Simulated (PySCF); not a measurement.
## Run report: C$_{3}$H$_{4}$F$_{2}$S, NMR shielding calculation

C$_{3}$H$_{4}$F$_{2}$S, computed with GIAO PBE0/aug-cc-pVDZ NMR shielding, non-relativistic, gas phase (PySCF 2.14.0).

The run did not end well. The geometry comes from this level: GFN2-xTB, altered.

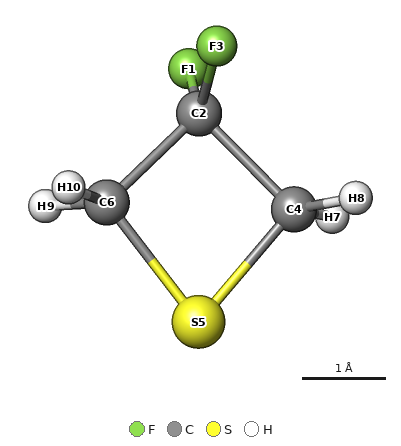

**Figure 1.** The input geometry (ball-and-stick view, seen at a tilt; atoms are numbered from 1 in the order of the input).

Input file:
```
{"job": {"kind": "nmr", "xc": "PBE0", "basis": "aug-cc-pVDZ", "pop": false, "scf": {"diis": false, "max_cycle": 69}}, "charge": 0, "multiplicity": 1}
F     -0.202943     0.208883     1.805760
C     -0.048089     0.394892     0.747253
F      0.159082     1.784532     0.384073
C     -1.130967    -0.096813    -0.398587
S      0.028575    -1.184433    -1.309086
C      1.143308    -0.360434    -0.110915
H     -1.887836    -0.650689     0.151917
H     -1.588149     0.660482    -1.031106
H      1.596933    -1.053734     0.593676
H      1.900257     0.255466    -0.590886
```

The first line tells a small driver script what to run in PySCF; the rest is the geometry in Å.

Run on 1 CPU thread, shared host.

Launch command:
```bash
OMP_NUM_THREADS=1 python <driver script> task.json out
```

What the program printed:
```
final grid: 90072 points
cycle   1  E = -713.9827625285  dE =  1.161e+00  |g| = 6.328e-01  |ddm| = 6.697e+00
cycle   2  E = -713.8860733783  dE =  9.669e-02  |g| = 9.998e-01  |ddm| = 2.198e+00
cycle   3  E = -713.7353725232  dE =  1.507e-01  |g| = 1.341e+00  |ddm| = 2.845e+00
cycle   4  E = -712.8846146770  dE =  8.508e-01  |g| = 2.584e+00  |ddm| = 4.397e+00
cycle   5  E = -712.3717166675  dE =  5.129e-01  |g| = 2.988e+00  |ddm| = 6.463e+00
cycle   6  E = -702.2151516579  dE =  1.016e+01  |g| = 5.668e+00  |ddm| = 1.137e+01
cycle   7  E = -631.5954290896  dE =  7.062e+01  |g| = 1.737e+01  |ddm| = 8.351e+01
cycle   8  E = -652.5825205890  dE = -2.099e+01  |g| = 1.182e+01  |ddm| = 8.449e+01
cycle   9  E = -570.0557236625  dE =  8.253e+01  |g| = 1.939e+01  |ddm| = 8.508e+01
cycle  10  E = -655.1814926307  dE = -8.513e+01  |g| = 1.008e+01  |ddm| = 8.765e+01
[... 49 cycles left out ...]
cycle  60  E = -516.0644248869  dE = -1.187e+02  |g| = 9.155e+00  |ddm| = 4.659e+02
cycle  61  E = -397.4136857807  dE =  1.187e+02  |g| = 2.123e+01  |ddm| = 4.659e+02
cycle  62  E = -516.0644248869  dE = -1.187e+02  |g| = 9.155e+00  |ddm| = 4.659e+02
cycle  63  E = -397.4136857807  dE =  1.187e+02  |g| = 2.123e+01  |ddm| = 4.659e+02
cycle  64  E = -516.0644248869  dE = -1.187e+02  |g| = 9.155e+00  |ddm| = 4.659e+02
cycle  65  E = -397.4136857807  dE =  1.187e+02  |g| = 2.123e+01  |ddm| = 4.659e+02
cycle  66  E = -516.0644248869  dE = -1.187e+02  |g| = 9.155e+00  |ddm| = 4.659e+02
cycle  67  E = -397.4136857807  dE =  1.187e+02  |g| = 2.123e+01  |ddm| = 4.659e+02
cycle  68  E = -516.0644248869  dE = -1.187e+02  |g| = 9.155e+00  |ddm| = 4.659e+02
cycle  69  E = -397.4136857807  dE =  1.187e+02  |g| = 2.123e+01  |ddm| = 4.659e+02
SCF not converged, last energy = -397.4136857807
```

What the run reported:

| quantity | value |
| --- | --- |
| outcome | not converged |
| total energy | −397.413686 hartree |
| HOMO | −104.32 eV |
| LUMO | −103.06 eV |
| dipole moment | 319.35 D |
| wall time | 51 s |
| peak memory | 0.64 GiB |

Some settings of this run were drawn to be unusual or wrong. The run did not converge. At least one of its steps failed, so the values that rest on that step are not results.

Hardware: one thread of Arm Neoverse V1. The machine was shared with other jobs.
